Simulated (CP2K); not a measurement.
# C4H6O2 (SMILES C=CC(=O)OC): MP2/6-31G(d) (spherical functions)

What is the energy change on altering one bond length of C4H6O2 at MP2/6-31G* (spherical functions)? 

The calculation is run with CP2K 2026.2.

### 1 Starting point

C4H6O2: 12 atoms, total charge 0, spin state singlet. SMILES: `C=CC(=O)OC`. The shape is that of a PBE0-D4/def2-TZVP optimisation. This is one conformer, not always the lowest.

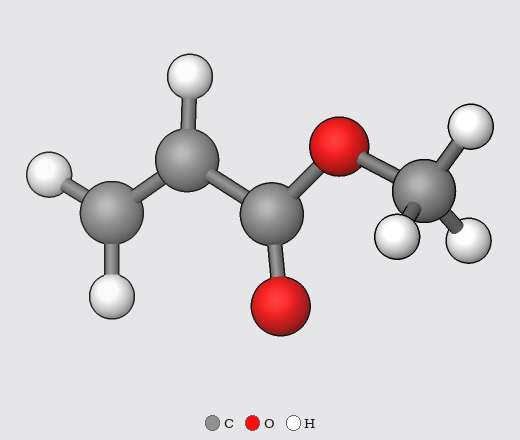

Viewed from a chosen angle; carbon grey, oxygen red, hydrogen white.

### 2 The energy at MP2/6-31G(d) (spherical functions)

The input, gas.inp:

```
&GLOBAL
    PROJECT_NAME gas
    RUN_TYPE ENERGY
    PRINT_LEVEL MEDIUM
&END
&FORCE_EVAL
    METHOD QS
    &DFT
        BASIS_SET_FILE_NAME ./6_31gs.basis
        POTENTIAL_FILE_NAME POTENTIAL
        &QS
            METHOD GAPW
            EPS_DEFAULT 1.0E-10
        &END
        &MGRID
            CUTOFF 280
            REL_CUTOFF 50
            NGRIDS 4
        &END
        &POISSON
            PERIODIC NONE
            POISSON_SOLVER MULTIPOLE
        &END
        &SCF
            SCF_GUESS ATOMIC
            EPS_SCF 1.0E-07
            MAX_SCF 80
            ADDED_MOS 5
            &DIAGONALIZATION
                ALGORITHM STANDARD
            &END
            &MIXING
                METHOD DIRECT_P_MIXING
                ALPHA 0.4
            &END
        &END
        &XC
            &XC_FUNCTIONAL NONE
            &END
            &HF
                FRACTION 1
                &SCREENING
                    EPS_SCHWARZ 1.0E-10
                &END
                &MEMORY
                    MAX_MEMORY 1050
                &END
            &END
            &WF_CORRELATION
                &MP2
                    METHOD DIRECT_CANONICAL
                &END
                MEMORY 900
            &END
        &END
        &PRINT
            &MOMENTS
                PERIODIC F
                REFERENCE COM
                MAX_MOMENT 1
            &END
            &MO ON
                ENERGIES T
                OCCUPATION_NUMBERS T
                NDIGITS 6
                &EACH
                    QS_SCF 0
                &END
                ADD_LAST NUMERIC
            &END
            &LOWDIN ON
            &END
            &HIRSHFELD OFF
            &END
        &END
    &END
    &SUBSYS
        &CELL
            ABC 12.7 11.1 9
            PERIODIC NONE
        &END
        &COORD
            C     -2.188400     1.173500     0.033200
            C     -0.898000     1.068600     0.317400
            C     -0.132300    -0.126500    -0.095900
            O     -0.573100    -1.071600    -0.696400
            O      1.147600    -0.025700     0.290700
            C      1.973000    -1.129800    -0.060300
            H     -2.692500     0.379400    -0.506600
            H     -2.765600     2.041400     0.327700
            H     -0.356100     1.838200     0.854600
            H      1.998300    -1.261200    -1.143100
            H      2.964900    -0.893300     0.318300
            H      1.599100    -2.048400     0.394500
        &END
        &TOPOLOGY
            &CENTER_COORDINATES
            &END
        &END
        &KIND C
            BASIS_SET 6-31Gs
            POTENTIAL ALL
            LEBEDEV_GRID 194
            RADIAL_GRID 100
        &END
        &KIND O
            BASIS_SET 6-31Gs
            POTENTIAL ALL
            LEBEDEV_GRID 194
            RADIAL_GRID 100
        &END
        &KIND H
            BASIS_SET 6-31Gs
            POTENTIAL ALL
            LEBEDEV_GRID 194
            RADIAL_GRID 100
        &END
    &END
&END
```

Run with:

```
$ OMP_NUM_THREADS=1 cp2k.psmp -i gas.inp > gas.out 2>&1
```

Output:

```text
CP2K| version string:                                       CP2K version 2026.2
[...]
 GLOBAL| Method name                                                        CP2K
[...]
 GLOBAL| Run type                                                         ENERGY
[...]
 DFT| Spin restricted Kohn-Sham (RKS) calculation                            RKS
 DFT| Multiplicity                                                             1
[...]
 DFT| Charge                                                                   0
[...]
 QS| Method:                                                                GAPW
[...]
 QS| Density cutoff [a.u.]:                                                140.0
[...]
 QS| Relative density cutoff [a.u.]:                                        25.0
[...]
                             - Atoms:                                         12
[...]
                             - Spherical basis functions:                     96
[...]
 Number of electrons:                                                         46
[...]
     1 P_Mix/Diag. 0.40E+00    3.7     0.57897000      -306.5878345992 -3.07E+02
[...]
    20 DIIS/Diag.  0.18E-06    0.5     0.00000007      -304.6761825933 -4.55E-13
  *** SCF run converged in    20 steps ***
[...]
  Overlap energy of the core charge distribution:               0.00001372599287
  Self energy of the core charge distribution:               -270.73407068515826
  Core Hamiltonian energy:                                    -39.38227565639594
  Hartree energy:                                              92.75408320879410
  Exchange-correlation energy:                                  0.00000000000000
  Hartree-Fock Exchange energy:                               -39.38477891926168
[...]
                     Mulliken Population Analysis
 #  Atom  Element  Kind  Atomic population                           Net charge
       1     C        1          6.345380                             -0.345380
       2     C        1          6.264206                             -0.264206
       3     C        1          5.163321                              0.836679
       4     O        2          8.603248                             -0.603248
       5     O        2          8.660267                             -0.660267
       6     C        1          6.179133                             -0.179133
       7     H        3          0.768194                              0.231806
       8     H        3          0.797574                              0.202426
       9     H        3          0.775549                              0.224451
      10     H        3          0.813354                              0.186646
      11     H        3          0.815998                              0.184002
      12     H        3          0.813776                              0.186224
[...]
  Dipole moment [Debye]
    X=  0.5261712E+00 Y=  0.1301547E+01 Z=  0.8065532E+00  Total=      1.6190768
[...]
 ENERGY| Total FORCE_EVAL ( QS ) energy [hartree]           -305.534748118484288
[...]
```

Run time: 20 s. Hardware: 1 thread of Arm Neoverse V1, shared host; peak memory 0.68 GiB.

### 3 The distorted shape, same level

The input, molecule.xyz:

```xyz
12

C     -2.122274     1.315277     0.123283
C     -0.831874     1.210377     0.407483
C     -0.066174     0.015277    -0.005817
O     -0.573100    -1.071600    -0.696400
O      1.213726     0.116077     0.380783
C      2.039126    -0.988023     0.029783
H     -2.626374     0.521177    -0.416517
H     -2.699474     2.183177     0.417783
H     -0.289974     1.979977     0.944683
H      2.064426    -1.119423    -1.053017
H      3.031026    -0.751523     0.408383
H      1.665226    -1.906623     0.484583
```

The input, calc.inp:

```
&GLOBAL
  PROJECT calc
  RUN_TYPE ENERGY
  PRINT_LEVEL MEDIUM
&END GLOBAL
&FORCE_EVAL
  METHOD Quickstep
  &DFT
    BASIS_SET_FILE_NAME ./6_31gs.basis
    POTENTIAL_FILE_NAME POTENTIAL
    CHARGE 0
    MULTIPLICITY 1
    &QS
      METHOD GAPW
      EPS_DEFAULT 1.0E-10
    &END QS
    &MGRID
      CUTOFF 280
      REL_CUTOFF 50
      NGRIDS 4
    &END MGRID
    &POISSON
      PERIODIC NONE
      POISSON_SOLVER MULTIPOLE
    &END POISSON
    &SCF
      SCF_GUESS ATOMIC
      EPS_SCF 1.0E-07
      MAX_SCF 100
      ADDED_MOS 5
      &DIAGONALIZATION
        ALGORITHM STANDARD
      &END DIAGONALIZATION
      &MIXING
        METHOD DIRECT_P_MIXING
        ALPHA 0.4
      &END MIXING
    &END SCF
    &XC
      &XC_FUNCTIONAL NONE
      &END XC_FUNCTIONAL
      &HF
        FRACTION 1
        &SCREENING
          EPS_SCHWARZ 1.0E-10
          SCREEN_ON_INITIAL_P F
        &END SCREENING
        &INTERACTION_POTENTIAL
          POTENTIAL_TYPE COULOMB
        &END INTERACTION_POTENTIAL
        &MEMORY
          MAX_MEMORY 1050
        &END MEMORY
      &END HF
      &WF_CORRELATION
        &MP2
          METHOD DIRECT_CANONICAL
        &END MP2
        MEMORY 900
      &END WF_CORRELATION
    &END XC
    &PRINT
      &MOMENTS
        PERIODIC F
        REFERENCE COM
        MAX_MOMENT 1
      &END MOMENTS
      &MO ON
        ENERGIES T
        OCCUPATION_NUMBERS T
        NDIGITS 6
        &EACH
          QS_SCF 0
        &END EACH
        ADD_LAST NUMERIC
      &END MO
      &LOWDIN ON
      &END LOWDIN
      &HIRSHFELD OFF
      &END HIRSHFELD
      &MO_MOLDEN ON
        NDIGITS 8
      &END MO_MOLDEN
    &END PRINT
  &END DFT
  &SUBSYS
    &CELL
      ABC [angstrom] 12.7 11.1 9
      PERIODIC NONE
    &END CELL
    &TOPOLOGY
      COORD_FILE_NAME molecule.xyz
      COORD_FILE_FORMAT XYZ
      &CENTER_COORDINATES
      &END CENTER_COORDINATES
    &END TOPOLOGY
    &KIND C
      BASIS_SET 6-31Gs
      POTENTIAL ALL
      LEBEDEV_GRID 194
      RADIAL_GRID 100
    &END KIND
    &KIND O
      BASIS_SET 6-31Gs
      POTENTIAL ALL
      LEBEDEV_GRID 194
      RADIAL_GRID 100
    &END KIND
    &KIND H
      BASIS_SET 6-31Gs
      POTENTIAL ALL
      LEBEDEV_GRID 194
      RADIAL_GRID 100
    &END KIND
  &END SUBSYS
&END FORCE_EVAL
```

Run with:

```
$ OMP_NUM_THREADS=1 cp2k.psmp -i calc.inp > calc.out 2>&1
```

Output:

```text
CP2K| version string:                                       CP2K version 2026.2
[...]
 GLOBAL| Method name                                                        CP2K
[...]
 GLOBAL| Run type                                                         ENERGY
[...]
 DFT| Spin restricted Kohn-Sham (RKS) calculation                            RKS
 DFT| Multiplicity                                                             1
[...]
 DFT| Charge                                                                   0
[...]
 QS| Method:                                                                GAPW
[...]
 QS| Density cutoff [a.u.]:                                                140.0
[...]
 QS| Relative density cutoff [a.u.]:                                        25.0
[...]
                             - Atoms:                                         12
[...]
                             - Spherical basis functions:                     96
[...]
 Number of electrons:                                                         46
[...]
     1 P_Mix/Diag. 0.40E+00    3.7     0.55057082      -306.1507128761 -3.06E+02
[...]
    22 DIIS/Diag.  0.19E-06    0.5     0.00000007      -304.6307272033  5.68E-14
  *** SCF run converged in    22 steps ***
[...]
  Overlap energy of the core charge distribution:               0.00001150372525
  Self energy of the core charge distribution:               -270.73407068515826
  Core Hamiltonian energy:                                    -39.86797830481665
  Hartree energy:                                              93.20844093597465
  Exchange-correlation energy:                                  0.00000000000000
  Hartree-Fock Exchange energy:                               -39.23662708421408
[...]
                     Mulliken Population Analysis
 #  Atom  Element  Kind  Atomic population                           Net charge
       1     C        1          6.326229                             -0.326229
       2     C        1          6.267088                             -0.267088
       3     C        1          5.146998                              0.853002
       4     O        2          8.713965                             -0.713965
       5     O        2          8.632155                             -0.632155
       6     C        1          6.177410                             -0.177410
       7     H        3          0.752576                              0.247424
       8     H        3          0.793149                              0.206851
       9     H        3          0.768889                              0.231111
      10     H        3          0.802277                              0.197723
      11     H        3          0.816448                              0.183552
      12     H        3          0.802817                              0.197183
[...]
  Dipole moment [Debye]
    X=  0.7987067E+00 Y=  0.2127922E+01 Z=  0.1303950E+01  Total=      2.6203571
[...]
 ENERGY| Total FORCE_EVAL ( QS ) energy [hartree]           -305.507926518940394
[...]
```

Wall time 21 s (1 thread of Arm Neoverse V1, shared host); peak memory 0.68 GiB.

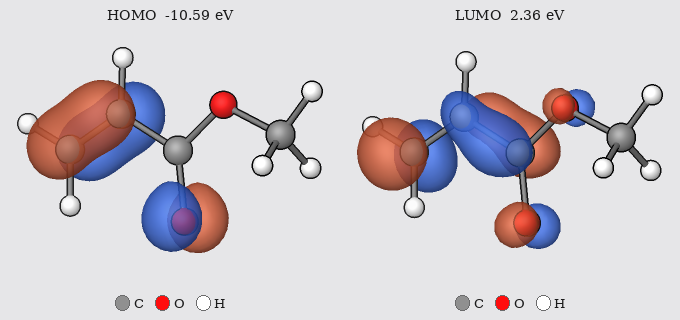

Frontier orbitals of this run, surfaces at ±0.2 Å^-3/2.

### 4 What came out

At MP2/6-31G* (spherical functions):

```
                                                                quantity          value
                                               first shape: total energy  -305.53475 Eh
    first shape: dipole moment (of the density that the program reports)         1.62 D
                        first shape: HOMO energy (Hartree–Fock orbitals)      -10.64 eV
                        first shape: LUMO energy (Hartree–Fock orbitals)        3.02 eV
                      first shape: HOMO–LUMO gap (Hartree–Fock orbitals)       13.66 eV
                                         first shape: correlation energy     -858.6 mEh
                                           distorted shape: total energy  -305.50793 Eh
distorted shape: dipole moment (of the density that the program reports)         2.62 D
                    distorted shape: HOMO energy (Hartree–Fock orbitals)      -10.59 eV
                    distorted shape: LUMO energy (Hartree–Fock orbitals)        2.36 eV
                  distorted shape: HOMO–LUMO gap (Hartree–Fock orbitals)       12.96 eV
                                     distorted shape: correlation energy     -877.2 mEh
       energy change with the C3–O4 bond stretched from 1.203 to 1.384 Å       0.730 eV
```

With the C3–O4 bond stretched from 1.203 to 1.384 Å the energy rises by 0.73 eV (70.4 kJ/mol). The first shape isn't relaxed at this level, so the change isn't measured from a minimum.
